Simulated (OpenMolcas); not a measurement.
## Run report: Yb³⁺ complex, multiconfigurational calculation

Yb³⁺ with 6 ligands (Cl; octahedron, 2.77 Å), neutralised by 6 outer point charges of +0.5 e, whose field is part of the energies. Computed at this level: state-averaged SS-CASPT2, IPEA shift 0.25, imaginary shift 0.1 hartree, closed shells 5s 5p of the metal and the valence shells of the ligands correlated, active space 13 electrons in the shell 4f, basis ANO-RCC-VDZP on the metal and ANO-RCC-VDZP on the ligands, DKH2 scalar Hamiltonian, spin-orbit coupling by RASSI with atomic mean-field integrals (OpenMolcas).

## Key numbers

| quantity | value |
| --- | --- |
| outcome | converged |
| energy of the lowest spin-free term | −16815.11557 hartree |
| energy of the lowest spin-orbit level | −16815.13602 hartree |
| CASPT2 correlation energy | −1.7714 hartree |
| largest spread among components of a term | 26.9 cm⁻¹ |
| lowest reference weight | 0.655 |
| hardware | 1 thread of Arm Neoverse V1, 24 GiB of memory available, shared host |
| wall time | 39 s |
| peak memory | 0.6 GiB |

## Notes

Limits: distances are set from ionic radii, not optimised.

## Input
```
&GATEWAY
Coord
7

Yb 0.0 0.0 0.0
Cl 2.770000 0.000000 0.000000
Cl 0.000000 2.770000 0.000000
Cl -2.770000 0.000000 0.000000
Cl 0.000000 -2.770000 0.000000
Cl 0.000000 0.000000 2.770000
Cl 0.000000 0.000000 -2.770000
Basis=Yb.ANO-RCC-VDZP,Cl.ANO-RCC-VDZP
Group=XYZ
NoMove
AngMom=0.0 0.0 0.0
AMFI
RICD
XField
3 Angstrom 0
5.370000 0.000000 0.000000 0.500000
0.000000 5.370000 0.000000 0.500000
0.000000 0.000000 5.370000 0.500000
&SEWARD
&RASSCF
FileOrb=start.orb
Symmetry=2
Spin=2
nActEl=13 0 0
Inactive=42 39
Ras2=0 7
CIRoot=7 7 1
SDav=7
CIMx=300
Iter=150 100
PrWF=0.3
OrbListing=Nothing
MaxOrb=0
LevShft=1.0
>>> COPY $Project.JobIph JOB001
&RASSI
NrOfJobIphs=1 7
1 2 3 4 5 6 7
IphNames
JOB001
EJob
SpinOrbit
DIPRint=1.0
SOCoupling=1000.0
Subsets=2
Property=9
'ANGMOM' 1 'ANGMOM' 2 'ANGMOM' 3 'MLTPL  1' 1 'MLTPL  1' 2 'MLTPL  1' 3
'AMFI' 1 'AMFI' 2 'AMFI' 3
SOProperty=3
'ANGMOM' 1 'ANGMOM' 2 'ANGMOM' 3
>>> COPY JOB001 $Project.JobIph
&CASPT2
Multistate=7 1 2 3 4 5 6 7
NoMult
Frozen=29 24
IPEA=0.25
Imaginary=0.1
MaxIter=60
WThr=0.0 0.3 0.05
PrWF=0.5
NoMix
```

The file start.orb holds starting orbitals from an earlier step. A driver script formed the levels outside the program, from RASSI's spin-orbit matrix and the CASPT2 energies (for multi-state variants, the effective Hamiltonian), averaged over the components of each term or state. The log and the time are those of the CASPT2 step.

Run as:
```bash
OMP_NUM_THREADS=1 MOLCAS_MEM=2457 MOLCAS_PROJECT=a pymolcas a.inp > a.log  # once for each step of the input, in one work folder
```

## Log (extracts)
```
--- CASPT2 ---
Orbital specifications:
      -----------------------

      Symmetry species                           1   2
                                                ag  au
      Frozen orbitals                           29  24
      Inactive orbitals                         13  15
      Active orbitals                            0   7
      Secondary orbitals                        48  40
      Deleted orbitals                           0   0
      Number of basis functions                 90  86
Type of calculation                        SS-CASPT2
      Fock operator                              state-specific
      IPEA shift                                 0.25
      Real shift                                 0.00
      Imaginary shift                            0.10
      The input orbitals will be transformed to quasi-canonical
Reference energy:      -16813.3441918200
      E2 (Non-variational):      -1.7693270131
      Shift correction:          -0.0020987950
      E2 (Variational):          -1.7714258080
      Total energy:          -16815.1156176280
      Residual norm:              0.0000002381
      Reference weight:           0.65455
      Contributions to the CASPT2 correlation energy
      Active & Virtual Only:         -0.4760285837
      One Inactive Excited:          -0.2164631119
      Two Inactive Excited:          -1.0768353175
Reference energy:      -16813.3441918200
      E2 (Non-variational):      -1.7692678157
      Shift correction:          -0.0020983382
      E2 (Variational):          -1.7713661539
      Total energy:          -16815.1155579739
      Residual norm:              0.0000001659
      Reference weight:           0.65457
      Contributions to the CASPT2 correlation energy
      Active & Virtual Only:         -0.4760064825
      One Inactive Excited:          -0.2164211155
      Two Inactive Excited:          -1.0768402176
::    CASPT2 Root  1     Total energy: -16815.11561763
::    CASPT2 Root  2     Total energy: -16815.11555797
::    CASPT2 Root  3     Total energy: -16815.11553811
::    CASPT2 Root  4     Total energy: -16815.11463199
::    CASPT2 Root  5     Total energy: -16815.11454087
::    CASPT2 Root  6     Total energy: -16815.11466336
::    CASPT2 Root  7     Total energy: -16815.11367990
```

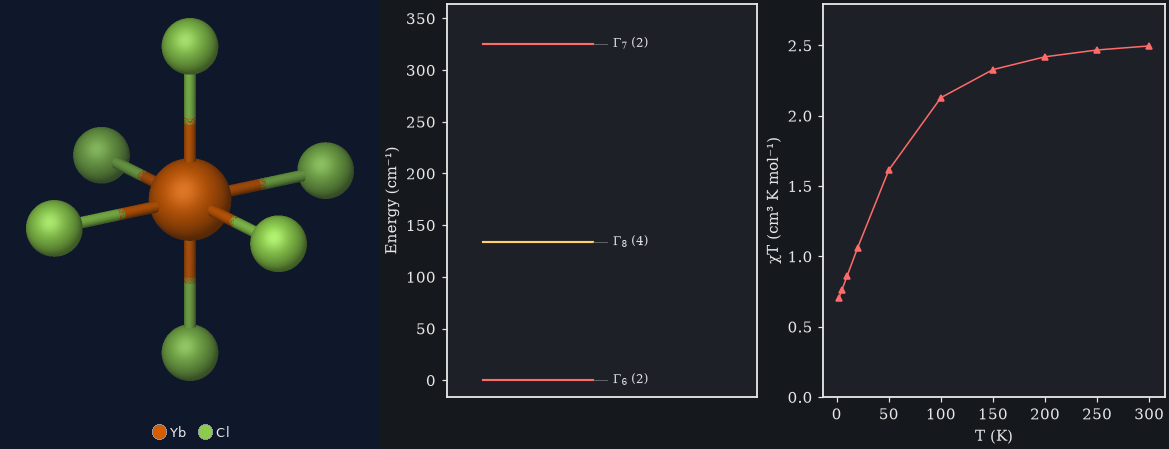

**Figure 1.** Yb³⁺ (4f¹³) with 6 ligands, Cl⁻, at 2.77 Å (arrangement: octahedron, Oh), neutralised by outer point charges of +0.5 e, and its levels and susceptibility. Labels give the representation in O, Td, D4 or D3 as the site allows (double group for half-integer spin) where it could be assigned and, in brackets, the degeneracy; spin-free states, where drawn, share the zero of the spin-orbit levels. Powder susceptibility by Van Vleck's formula. The ground level is Γ₆, a Kramers doublet, 100 % from states of spin multiplicity 2. Its principal g values are 2.66, 2.66 and 2.66, isotropic. The next level lies at 133 cm⁻¹ (Γ₈). The lowest J multiplet spreads over 325 cm⁻¹. χT is 0.703 cm³ K mol⁻¹ at 2 K and 2.50 at 300 K, an effective moment of 4.47 μB.
